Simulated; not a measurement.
# Dielectric response of CaF2 (111) films, part 2 of 6

How well do thin fluorite CaF2 (111) films screen a perpendicular field?

Plane-wave DFT, PBE, built-in PAW (the session's first sound run).

So far. Step 2 (Relaxation, 6 atoms, units 2): The gap is 6.62 eV, with the valence edge 8.10 eV and the conduction edge 1.49 eV under the upper vacuum level.

### 3. The relaxed film, single point, 6 atoms, units 2

The film was relaxed beforehand; a single point on the relaxed positions gives its levels and potential.

File input.yaml:

```yaml
crystal:
  lattice:
    - [3.8608030283, -2.9e-09, 0.0]
    - [-1.9304015116, 3.3435535029, 0.0]
    - [0.0, 0.0, 22.7284987047]
  atoms:
    - { symbol: F, position: [0.6666666667, 0.3333333333, 0.3935778194] }
    - { symbol: Ca, position: [0.3333333333, 0.6666666667, 0.4299850704] }
    - { symbol: F, position: [0.0, 0.0, 0.465935651] }
    - { symbol: F, position: [0.3333333333, 0.6666666667, 0.5340643439] }
    - { symbol: Ca, position: [0.0, 0.0, 0.5700149327] }
    - { symbol: F, position: [0.6666666667, 0.3333333333, 0.6064221826] }
kpoints:
  mp_grid: { grid: [12, 12, 1] }
hamiltonian:
  xc: pbe
scf:
  occupations: { method: fixed }
  convergence: { dr2_threshold: 1.0e-09 }
efield:
  axis: 3
  dipole_correction: true
  ramp_position: 0.97
  ramp_width: 0.06
output:
  eigenvalues: true
  write_potential: true
  write_density: true
  volumetric_format: npy
```

On the command line:

```console
dft run input.yaml --threads 4 --pin off --max-ram 16384MiB --backend cpu --events-out ev --progress --plain --runs-dir out
```

Numbers of over 12 decimals in the logs are rounded to 6 here.

Output:

```text
[...]
Crystal: 6 atoms, lattice volume = 293.398 Å³
Basis set: ecut = 420 eV, 5787 PW (Γ)
Bands: 30, of which v1, the nominal top of the filled ones, is band 24 counted from 1 (23 counted from 0)
Symmetry: 6 space group operations
k-points: 19 of 144 (time reversal used)
[...]
SCF iter   1: F=—  HF=-6879.059187 eV  |F-HF|=—  |Δ(HF+E_count)|=         —  Δρ=6.50e-4  dr2=4.83e-3  ethr=1.77e-3  p=0.000 e·Å  D=6.97e-8 V/Å  ΔV_dip=-0.00 eV  dr2_dipole=4.65e-11  V_vac-E_F(+/−)=7.93/7.93 eV  ⟨swp⟩=6.9  Hψ=2550  notcnv=0  defer=68
[...]
SCF iter   8: F=-6879.060012 eV  HF=-6879.060012 eV  |F-HF|=6.37e-11  |Δ(HF+E_count)|=   1.68e-8  Δρ=3.17e-7  dr2=1.69e-10  ethr=2.08e-12  p=-0.000 e·Å  D=-1.06e-7 V/Å  ΔV_dip=0.00 eV  dr2_dipole=1.47e-13  V_vac-E_F(+/−)=8.10/8.10 eV  ⟨swp⟩=29.6  Hψ=3699  notcnv=0
SCF 1 converged in 8 iterations: F = -6879.060012 eV  dr2 = 1.69e-10
[...]
SCF converged after 8 iterations
Free energy (F): -6879.060012 eV
[...]
Internal energy: -6879.060012 eV  (E = F + TS)
E sigma→0 (E₀):  -6879.060012 eV
Fermi energy:    -4.900959 eV
Dipole field:    D = 0.000000 V/Å  (p = 0.000001 e·Å, saw-weighted, corrected)
Work function:   Φ+ = 8.1046 eV   Φ− = 8.1046 eV
[...]
--- Band table (eV; the first three rows and the last of 19) ---
  k-point 0: bands = [... 20 lower, -5.2869, -5.1929, -5.1084, -5.1084, 1.7172, 2.1163, 3.1995, 3.7825, ... 2 higher]
  k-point 1: bands = [... 20 lower, -5.2886, -5.1580, -5.1133, -5.1111, 1.8385, 2.2046, 3.2972, 3.7951, ... 2 higher]
  k-point 2: bands = [... 20 lower, -5.2505, -5.1332, -5.1199, -5.0718, 2.1699, 2.4593, 3.5706, 3.7198, ... 2 higher]
  k-point 18: bands = [... 20 lower, -5.1669, -5.1669, -5.1125, -4.9361, 3.5107, 3.8103, 3.8103, 4.1194, ... 2 higher]
```

Wall time 5.2 s (4 threads of Arm Neoverse V1, shared host); peak memory 0.57 GiB.

This step gave:

```
gap on the k-mesh             : 6.618 eV
dipole along the normal       : 5.19e-7 e·Å
electron affinity, upper face : 1.486 eV
```

Running mean over 3.152 Å of the planar mean; the ramp of the sawtooth is left out. The electron's electrostatic potential energy less the highest filled level by z:

| z (Å) | electron's electrostatic potential energy less the highest filled level (eV) |
| --- | --- |
| 3 | 8.10 |
| 4 | 8.10 |
| 5 | 8.10 |
| 6 | 8.09 |
| 7 | 7.68 |
| 8 | 4.67 |
| 9 | 1.00 |
| 10 | -0.157 |
| 11 | -0.0908 |
| 12 | -0.0937 |
| 13 | -0.134 |
| 14 | 1.88 |
| 15 | 5.70 |
| 16 | 7.96 |
| 17 | 8.10 |
| 18 | 8.10 |
| 19 | 8.10 |

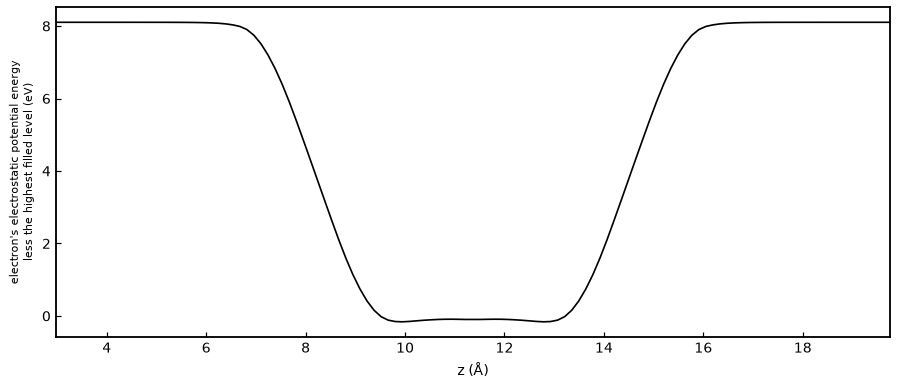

Electron's electrostatic potential energy less the highest filled level against z.

The gap is 6.62 eV, with the valence edge 8.10 eV and the conduction edge 1.49 eV under the upper vacuum level.

### 4. Single point, 6 atoms, units 2, field 0.05 V/Å

A sawtooth potential applies the field, turning back in the middle of the vacuum. With the dipole correction the typed value is the field outside the slab. The induced dipole is small, so the SCF threshold is tight.

input.yaml, as its differences from that of step 3:

```diff
@@ -18,3 +18,3 @@
   occupations: { method: fixed }
-  convergence: { dr2_threshold: 1.0e-09 }
+  convergence: { dr2_threshold: 1.0e-10 }
 efield:
@@ -24,4 +24,4 @@
   ramp_width: 0.06
+  amplitude: 0.05
 output:
-  eigenvalues: true
   write_potential: true
```

Output:

```text
[...]
Crystal: 6 atoms, lattice volume = 293.398 Å³
Basis set: ecut = 420 eV, 5787 PW (Γ)
Bands: 30, of which v1, the nominal top of the filled ones, is band 24 counted from 1 (23 counted from 0)
Symmetry: 6 space group operations
k-points: 19 of 144 (time reversal used)
[...]
SCF iter   1: F=—  HF=-6882.313888 eV  |F-HF|=—  |Δ(HF+E_count)|=         —  Δρ=6.03e-2  dr2=1.09e1  ethr=3.10e-3  p=0.024 e·Å  D=1.51e-2 V/Å  ΔV_dip=-0.34 eV  dr2_dipole=1.60e-4  V_vac-E_F(+/−)=13.96/13.27 eV  ⟨swp⟩=6.8  Hψ=2421  notcnv=0  defer=69
[...]
SCF iter  12: F=-6879.060347 eV  HF=-6879.060347 eV  |F-HF|=1.64e-11  |Δ(HF+E_count)|=  1.40e-10  Δρ=1.21e-7  dr2=1.14e-11  ethr=1.00e-12  p=0.013 e·Å  D=8.26e-3 V/Å  ΔV_dip=-0.19 eV  dr2_dipole=1.28e-15  V_vac-E_F(+/−)=8.50/7.65 eV  ⟨swp⟩=23.8  Hψ=3416  notcnv=0
SCF 1 converged in 12 iterations: F = -6879.060347 eV  dr2 = 1.14e-11
[...]
SCF converged after 12 iterations
[...]
Free energy (F): -6879.060347 eV
[...]
Internal energy: -6879.060347 eV  (E = F + TS)
E sigma→0 (E₀):  -6879.060347 eV
Fermi energy:    -4.890609 eV
Dipole field:    D = 0.008257 V/Å  (p = 0.013389 e·Å, saw-weighted, corrected)
Work function:   not extracted (applied field tilts the vacuum); planar V_es + V_field profile in the machine report
[...]
--- Band table (eV; the first three rows and the last of 19) ---
  k-point 0: bands = [... 20 lower, -5.2954, -5.1775, -5.0995, -5.0995, 1.6936, 2.1336, 3.1111, 3.7546, ... 2 higher]
  k-point 1: bands = [... 20 lower, -5.2984, -5.1477, -5.1050, -5.1014, 1.8124, 2.2247, 3.2081, 3.7732, ... 2 higher]
  k-point 2: bands = [... 20 lower, -5.2606, -5.1260, -5.1177, -5.0586, 2.1367, 2.4872, 3.4908, 3.6943, ... 2 higher]
  k-point 18: bands = [... 20 lower, -5.1817, -5.1422, -5.1223, -4.9254, 3.5098, 3.7779, 3.8353, 4.0913, ... 2 higher]
```

It took 6 s on 4 threads; peak memory 0.57 GiB; 23 s of CPU time.

This step gave:

```
gap on the k-mesh       : 6.584 eV
dipole along the normal : 0.01339 e·Å
```

The dipole is 0.0134 e·Å, and the gap on the mesh 6.584 eV.

### 5. Atoms held, 6 atoms, units 2, field -0.05 V/Å

input.yaml, as its differences from that of step 4:

```diff
@@ -24,3 +24,3 @@
   ramp_width: 0.06
-  amplitude: 0.05
+  amplitude: -0.05
 output:
```

Output:

```text
[...]
Crystal: 6 atoms, lattice volume = 293.398 Å³
Basis set: ecut = 420 eV, 5787 PW (Γ)
Bands: 30, of which v1, the nominal top of the filled ones, is band 24 counted from 1 (23 counted from 0)
Symmetry: 6 space group operations
k-points: 19 of 144 (time reversal used)
[...]
k-point 0: bands = [... 20 lower, -5.2954, -5.1775, -5.0995, -5.0995, 1.6936, 2.1336, 3.1111, 3.7546, ... 2 higher]
  k-point 1: bands = [... 20 lower, -5.2984, -5.1477, -5.1050, -5.1014, 1.8124, 2.2247, 3.2081, 3.7732, ... 2 higher]
  k-point 2: bands = [... 20 lower, -5.2606, -5.1260, -5.1177, -5.0586, 2.1367, 2.4872, 3.4908, 3.6943, ... 2 higher]
  k-point 18: bands = [... 20 lower, -5.1817, -5.1422, -5.1223, -4.9254, 3.5098, 3.7779, 3.8353, 4.0913, ... 2 higher]
[key lines of the parts left out:]
SCF converged after 12 iterations
Free energy (F): -6879.060347 eV
Fermi energy:    -4.890609 eV
Dipole field:    D = -0.008257 V/Å  (p = -0.013389 e·Å, saw-weighted, corrected)
```

Run time: 6 s. Hardware: 4 threads; peak memory 0.57 GiB; 23 s of CPU time.

The dipole is -0.0134 e·Å, and the gap on the mesh 6.584 eV.

### 6. Response with the atoms held, 6 atoms, units 2

This step: plane-wave DFT, PBE, built-in PAW; response to a field along the normal, atoms held.

The two fields give this film's response with the atoms held: the electronic part.

This step gave:

```yaml
equivalent_conductor_thickness_p_eps_0ae: 3.754 Å
distance_between_the_outer_atoms: 4.838 Å
thickness: 6.305 Å
```

Local field over the applied field, running mean. From the potentials at -0.05 and 0.05 V/Å; running mean over 3.152 Å, taken twice. Local field over applied field against z:

| z (Å) | local field over applied field |
| --- | --- |
| 4 | 1.000 |
| 5 | 0.994 |
| 6 | 0.960 |
| 7 | 0.871 |
| 8 | 0.728 |
| 9 | 0.578 |
| 10 | 0.478 |
| 11 | 0.437 |
| 12 | 0.444 |
| 13 | 0.499 |
| 14 | 0.616 |
| 15 | 0.770 |
| 16 | 0.902 |
| 17 | 0.974 |
| 18 | 0.997 |

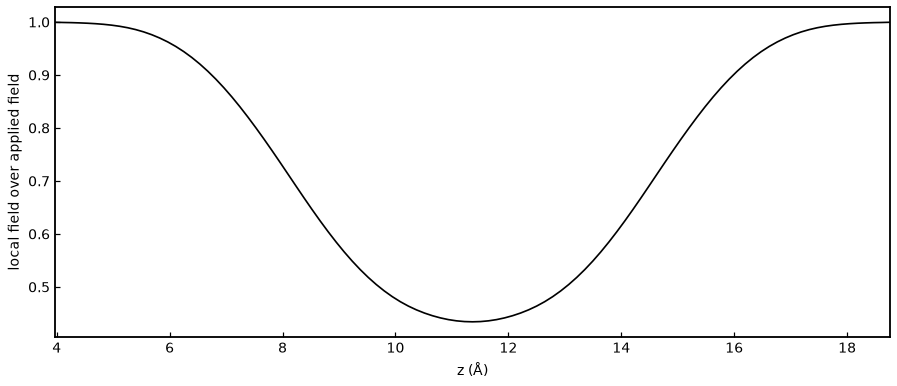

Local field over applied field against z.

The induced electron density oscillates, so the rows of the table below give means over windows of 2 Å about each position, cut where the curve ends. Its maxima inside the range that stand out by 2 % of the span (Å: e/Å³ per V/Å): 8.2: 0.00246, 9.1: 0.00213, 9.8: 5.7e-5, 10.8: 3.4e-4, 11.5: 1.8e-4, 12.4: 0.00178, 13.1: 6.1e-5, 13.9: -9.2e-4. Its minima: 8.8: 9.3e-4, 9.7: -6.1e-5, 10.4: -0.00178, 11.2: -1.8e-4, 11.9: -3.4e-4, 12.9: -5.7e-5, 13.6: -0.00213, 14.5: -0.00246.

Electrons, planar mean, per unit field. Table of induced electron density by z; means over each step:

| z (Å) | induced electron density (e/Å³ per V/Å) |
| --- | --- |
| 4 | 7.2e-7 |
| 6 | 6.9e-5 |
| 8 | 0.00141 |
| 10 | -3.5e-5 |
| 12 | 3.6e-4 |
| 14 | -0.00147 |
| 16 | -3.4e-4 |
| 18 | -3.2e-6 |

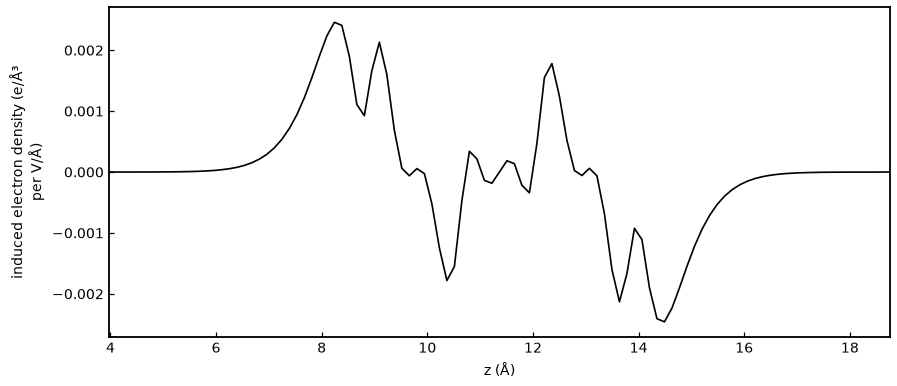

Induced electron density, plotted against z.

By hand: between -0.05 and 0.05 V/Å the dipole changes by 0.02678 e·Å, a slope of 0.2678 e·Å²/V. A perfect conductor of thickness t has p = ε₀AEt, so t = 180.95 × 0.2678 / 12.909 = 3.75 Å (e/ε₀ = 180.95 V·Å, A in Å²).

The induced dipole is that of a conductor 3.75 Å thick.

### 7. Field on, atoms free, 6 atoms, field 0.05 V/Å

This step: plane-wave DFT, PBE, built-in PAW.

Now the atoms may follow the field. A weak field makes forces of meV/Å to tens of meV/Å, so the force tolerance is set well below the usual one.

input.yaml, as its differences from that of step 5:

```diff
@@ -24,3 +24,6 @@
   ramp_width: 0.06
-  amplitude: -0.05
+  amplitude: 0.05
+relax:
+  f_tol: 0.0006
+  max_steps: 70
 output:
```

Output:

```text
[...]
Crystal: 6 atoms, lattice volume = 293.398 Å³
Basis set: ecut = 420 eV, 5787 PW (Γ), exchange–correlation on 54×54×320 points (8 copies of the dense FFT grid, shifted against one another)
Bands: 30, of which v1, the nominal top of the filled ones, is band 24 counted from 1 (23 counted from 0)
Symmetry: 6 space group operations
k-points: 19 of 144 (time reversal used)
[...]
SCF iter   1: F=—  HF=-6882.313803 eV  |F-HF|=—  |Δ(HF+E_count)|=         —  Δρ=6.03e-2  dr2=1.09e1  ethr=3.10e-3  p=0.024 e·Å  D=1.51e-2 V/Å  ΔV_dip=-0.34 eV  dr2_dipole=1.60e-4  V_vac-E_F(+/−)=13.96/13.27 eV  ⟨swp⟩=6.8  Hψ=2421  notcnv=0  defer=69
[...]
SCF iter  12: F=-6879.059946 eV  HF=-6879.059946 eV  |F-HF|=1.82e-12  |Δ(HF+E_count)|=  1.00e-10  Δρ=1.18e-7  dr2=1.17e-11  ethr=1.00e-12  p=0.013 e·Å  D=8.26e-3 V/Å  ΔV_dip=-0.19 eV  dr2_dipole=1.32e-15  V_vac-E_F(+/−)=8.50/7.65 eV  ⟨swp⟩=6.1  Hψ=2731  notcnv=0
SCF 1 converged in 12 iterations: F = -6879.059946 eV  dr2 = 1.17e-11
[...]
relax step   1: F+E_penalty+E_count = -6879.05994552 eV  Δ(F+E_penalty+E_count) = +0.000e0 eV  max|allowed force component| = 4.982e-2 eV/Å  Δτ_max = 0.0000 Å  (12 SCF iters, accepted)
[...]
SCF iter   8: F=-6879.060120 eV  HF=-6879.060120 eV  |F-HF|=7.73e-11  |Δ(HF+E_count)|=  2.12e-10  Δρ=1.42e-7  dr2=1.82e-11  ethr=1.00e-12  p=0.026 e·Å  D=1.63e-2 V/Å  ΔV_dip=-0.37 eV  dr2_dipole=5.16e-13  V_vac-E_F(+/−)=8.42/7.76 eV  ⟨swp⟩=7.0  Hψ=2905  notcnv=0
SCF 2 converged in 8 iterations: F = -6879.060120 eV  dr2 = 1.82e-11
relax step   2: F+E_penalty+E_count = -6879.06012017 eV  Δ(F+E_penalty+E_count) = -1.746e-4 eV  max|allowed force component| = 2.232e-2 eV/Å  Δτ_max = 0.0058 Å  (8 SCF iters, accepted)
SCF iter   1: F=—  HF=-6879.060142 eV  |F-HF|=—  |Δ(HF+E_count)|=         —  Δρ=7.26e-5  dr2=5.23e-5  ethr=1.45e-6  p=0.026 e·Å  D=1.63e-2 V/Å  ΔV_dip=-0.37 eV  dr2_dipole=1.82e-5  V_vac-E_F(+/−)=8.42/7.76 eV  ⟨swp⟩=3.9  Hψ=1252  notcnv=0  defer=76
[...]
SCF iter   7: F=-6879.060175 eV  HF=-6879.060175 eV  |F-HF|=1.36e-11  |Δ(HF+E_count)|=  1.85e-10  Δρ=1.62e-7  dr2=2.97e-11  ethr=1.00e-12  p=0.022 e·Å  D=1.38e-2 V/Å  ΔV_dip=-0.31 eV  dr2_dipole=4.37e-14  V_vac-E_F(+/−)=8.45/7.73 eV  ⟨swp⟩=6.9  Hψ=2900  notcnv=0
SCF 3 converged in 7 iterations: F = -6879.060175 eV  dr2 = 2.97e-11
relax step   3: F+E_penalty+E_count = -6879.06017471 eV  Δ(F+E_penalty+E_count) = -5.454e-5 eV  max|allowed force component| = 2.140e-3 eV/Å  Δτ_max = 0.0022 Å  (7 SCF iters, accepted)
[...]
relax step   4: F+E_penalty+E_count = -6879.06017524 eV  Δ(F+E_penalty+E_count) = -5.308e-7 eV  max|allowed force component| = 9.196e-4 eV/Å  Δτ_max = 0.0002 Å  (5 SCF iters, accepted)
SCF iter   1: F=—  HF=-6879.060176 eV  |F-HF|=—  |Δ(HF+E_count)|=         —  Δρ=8.23e-6  dr2=2.89e-7  ethr=7.99e-9  p=0.022 e·Å  D=1.38e-2 V/Å  ΔV_dip=-0.31 eV  dr2_dipole=1.16e-9  V_vac-E_F(+/−)=8.45/7.73 eV  ⟨swp⟩=2.1  Hψ=1113  notcnv=0  defer=76
[...]
SCF iter   5: F=-6879.060175 eV  HF=-6879.060175 eV  |F-HF|=2.91e-11  |Δ(HF+E_count)|=  2.27e-10  Δρ=1.48e-7  dr2=3.67e-11  ethr=1.00e-12  p=0.022 e·Å  D=1.38e-2 V/Å  ΔV_dip=-0.31 eV  dr2_dipole=1.86e-16  V_vac-E_F(+/−)=8.45/7.73 eV  ⟨swp⟩=7.0  Hψ=2899  notcnv=0
SCF 5 converged in 5 iterations: F = -6879.060175 eV  dr2 = 3.67e-11
relax step   5: F+E_penalty+E_count = -6879.06017545 eV  Δ(F+E_penalty+E_count) = -2.108e-7 eV  max|allowed force component| = 2.138e-4 eV/Å  Δτ_max = 0.0002 Å  (5 SCF iters, accepted)
NSCF: frozen V_eff on 19 k-points
the search or the solves at the SCF's close may have found levels that the self-consistency loop had missed (the run counts none). By its estimate they hold under 1e-12 electrons; where the run keeps them, the occupations were computed again with them
[...]
SCF converged after 5 iterations
[...]
Free energy (F): -6879.060175 eV
[...]
Internal energy: -6879.060175 eV  (E = F + TS)
E sigma→0 (E₀):  -6879.060175 eV
Fermi energy:    -4.902146 eV
Dipole field:    D = 0.013827 V/Å  (p = 0.022420 e·Å, saw-weighted, corrected)
Work function:   not extracted (applied field tilts the vacuum); planar V_es + V_field profile in the machine report
[...]
--- Forces (eV/Å), atoms counted from 1 ---
  atom   1  F      0.00000000     0.00000000    -0.00007798
  atom   2  Ca    -0.00000000     0.00000000    -0.00009538
  atom   3  F     -0.00000000     0.00000000    -0.00001045
  atom   4  F      0.00000000     0.00000000     0.00021343
  atom   5  Ca     0.00000000     0.00000000     0.00001555
  atom   6  F      0.00000000     0.00000000    -0.00004766
  max |Σ_I F_I| component: 2.49e-6 eV/Å
--- Band table (eV; the first three rows and the last of 19) ---
  k-point 0: bands = [... 20 lower, -5.2882, -5.1932, -5.1100, -5.1100, 1.7091, 2.1170, 3.1608, 3.7601, ... 2 higher]
  k-point 1: bands = [... 20 lower, -5.2899, -5.1586, -5.1149, -5.1125, 1.8298, 2.2061, 3.2581, 3.7785, ... 2 higher]
  k-point 2: bands = [... 20 lower, -5.2520, -5.1349, -5.1210, -5.0729, 2.1594, 2.4630, 3.5364, 3.7035, ... 2 higher]
  k-point 18: bands = [... 20 lower, -5.1741, -5.1628, -5.1141, -4.9375, 3.5067, 3.8077, 3.8087, 4.1087, ... 2 higher]
--- Relaxed structure (5 steps of the walk, 5 accepted, 0 SCFs on fresh bases) ---
  F+E_penalty+E_count = -6879.06017545 eV   max|allowed force component| = 2.138e-4 eV/Å
  atoms:
    - { symbol: F, position: [0.666667, 0.333333, 0.393412] }
    - { symbol: Ca, position: [0.333333, 0.666667, 0.430095] }
    - { symbol: F, position: [0, 0, 0.465891] }
    - { symbol: F, position: [0.333333, 0.666667, 0.534070] }
    - { symbol: Ca, position: [0, 0, 0.570173] }
    - { symbol: F, position: [0.666667, 0.333333, 0.606359] }
```

Wall time 16 s (4 threads); peak memory 0.55 GiB; 60 s of CPU time.

No atom moved by 0.005 Å in the relaxation.

This step gave:

```
gap on the k-mesh       : 6.611 eV
dipole along the normal : 0.02242 e·Å
```

The relaxation took 5 steps and lowered the energy by 2.3e-4 eV; the largest force on the free atoms ends at 2.1e-4 eV/Å.

The dipole is 0.0224 e·Å, and the gap on the mesh 6.611 eV.

### 8. Relaxing in the field, 6 atoms, field -0.05 V/Å

The opposite sign, again from the field-free geometry; the difference of the two cancels what relaxes without a field.

input.yaml, as its differences from that of step 7:

```diff
@@ -24,3 +24,3 @@
   ramp_width: 0.06
-  amplitude: 0.05
+  amplitude: -0.05
 relax:
```

Output:

```text
[...]
Crystal: 6 atoms, lattice volume = 293.398 Å³
Basis set: ecut = 420 eV, 5787 PW (Γ), exchange–correlation on 54×54×320 points (8 copies of the dense FFT grid, shifted against one another)
Bands: 30, of which v1, the nominal top of the filled ones, is band 24 counted from 1 (23 counted from 0)
Symmetry: 6 space group operations
k-points: 19 of 144 (time reversal used)
[...]
F+E_penalty+E_count = -6879.06017545 eV   max|allowed force component| = 2.141e-4 eV/Å
  atoms:
    - { symbol: F, position: [0.666667, 0.333333, 0.393641] }
    - { symbol: Ca, position: [0.333333, 0.666667, 0.429827] }
    - { symbol: F, position: [0, 0, 0.465930] }
    - { symbol: F, position: [0.333333, 0.666667, 0.534109] }
    - { symbol: Ca, position: [0, 0, 0.569905] }
    - { symbol: F, position: [0.666667, 0.333333, 0.606588] }
[key lines of the parts left out:]
SCF converged after 5 iterations
Free energy (F): -6879.060175 eV
Fermi energy:    -4.902146 eV
Dipole field:    D = -0.013827 V/Å  (p = -0.022420 e·Å, saw-weighted, corrected)
```

It took 15 s on 4 threads; peak memory 0.55 GiB; 59 s of CPU time.

Hardly anything moved in the relaxation; the energy changed by under 0.2 meV an atom.

The relaxation took 5 steps and lowered the energy by 2.3e-4 eV; the largest force on the free atoms ends at 2.1e-4 eV/Å.

The dipole is -0.0224 e·Å, and the gap on the mesh 6.611 eV.

### 9. Response with the atoms relaxed, 6 atoms, units 2

This step: plane-wave DFT, PBE, built-in PAW; response to a field along the normal, atoms relaxed.

The two relaxed runs give the static response.

This step gave:

| Quantity | Value |
| --- | --- |
| equivalent conductor thickness p/(ε₀AE) | 6.286 Å |
| distance between the outer atoms | 4.840 Å |

Local field over the applied field, running mean. From the potentials at -0.05 and 0.05 V/Å; running mean over 3.152 Å, taken twice. Local field over applied field against z:

| z (Å) | local field over applied field |
| --- | --- |
| 4 | 0.999 |
| 6 | 0.942 |
| 8 | 0.527 |
| 10 | 0.0809 |
| 12 | 0.0711 |
| 14 | 0.367 |
| 16 | 0.887 |
| 18 | 0.996 |

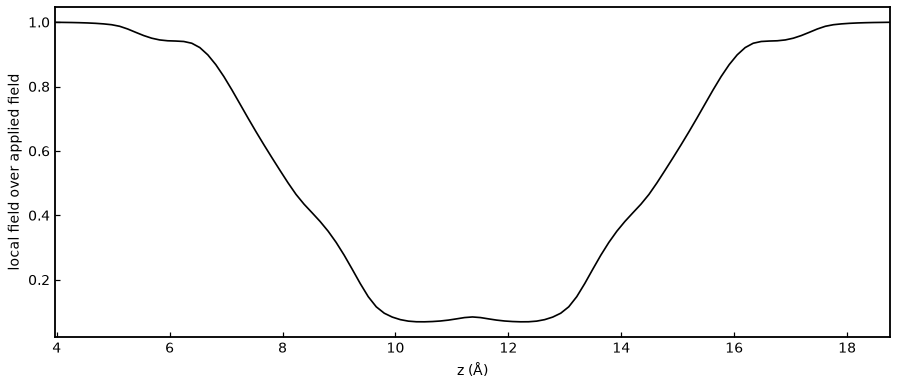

Local field over applied field against z.

The induced dipole is that of a conductor 6.29 Å thick.

(Continued in part 3 of 6.)

[Logs are printed without paths, hosts, clocks, repeated set-up lines and the standing remarks that a program may print on its own settings, such as how far it seeks lower states.]

[Hosts, paths, dates, database ids (printed as entryN), source tags and the programs' standing remarks are cut or masked in the printed files.]

[Maps of the electrostatic potential energy from the program leave out the sawtooth potential of an applied field or a dipole correction, so their vacuum need not be flat; planar profiles and work functions include it.]
